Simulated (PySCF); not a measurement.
C$_{4}$H$_{11}$N, SMILES `CC(C)(C)N`.

Computed with PySCF, B3LYP/6-31G*, geometry: GFN2-xTB. No frequency check shows the geometry to be a minimum.

Geometry (Å), atoms numbered from 1:

```
C1      -1.2525   -0.7935    0.3673
C2       0.0000   -0.0040   -0.0195
C3      -0.0010    1.3560    0.6992
C4       1.2536   -0.7919    0.3674
N5      -0.0001    0.1350   -1.4726
H6      -2.1494   -0.2325    0.1133
H7      -1.2719   -1.7352   -0.1739
H8      -1.2620   -0.9971    1.4347
H9       0.8823    1.9317    0.4255
H10     -0.0006    1.2196    1.7777
H11     -0.8849    1.9306    0.4255
H12      1.2742   -1.7336   -0.1739
H13      1.2633   -0.9955    1.4347
H14      2.1498   -0.2296    0.1133
H15      0.8194    0.6492   -1.7778
H16     -0.8202    0.6481   -1.7778
```

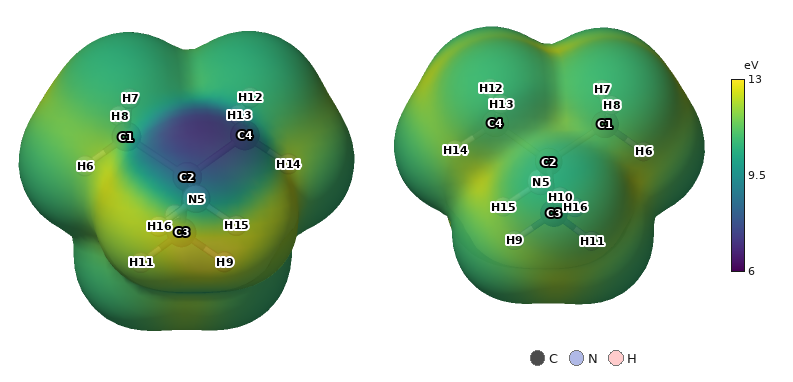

Average local ionisation energy on the surface of electron density 0.001 a.u. (back view left, front view right).

> Locate the minima of the map.

The lowest value is 7.0 eV, 2.0 Å from N5. Further minima include 10.4 eV, near H16 (1.59 Å) and H15 (1.74 Å), over N5 (2.0 Å); 10.5 eV, 1.4 Å from H10. For comparison, the highest occupied orbital lies at −6.1 eV.

The PySCF run behind this (16 atoms in its input) took 4.9 s on one thread of AMD EPYC 9R45 (Zen 5). The host was shared, so the time is rough.
